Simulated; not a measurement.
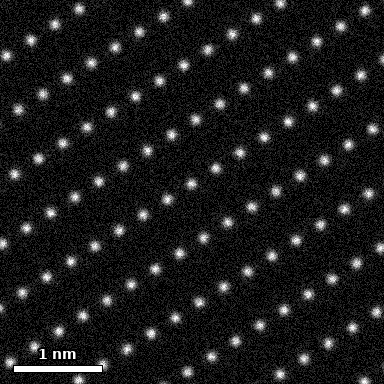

Z-contrast image of CmC. Simulation: incoherent imaging, intensity Z^1.8 per atom, probe width 0.75 Å, thin sample. The probe carries 15 % of its weight in a tail 2.5 times as wide. The display is stretched by a gamma of 0.65; percentages refer to the linear signal. Shot noise was added.

Question: Measure the repeat of the pattern.

Answer: The pattern repeats on a rectangular net of 3.3 × 11.9 Å.

Question: What is the plane group of the image?

Answer: p2mg: mirror lines in one direction, glide lines across them, twofold points on the glide lines.

The crystal is CmC (P6_3/mmc, No. 194) seen along [100]. Atomic positions: the geometry relaxed at fixed volume with the program, DFT LDA, scalar-relativistic, plane waves, PAW; the starting structure was generated, so it need not be a known form of this composition.

Time and hardware: the LDA fixed-volume relaxation behind this (4 atoms in its input) took 54 s (wall time) on 4 threads (processor not recorded). The program was a development build.
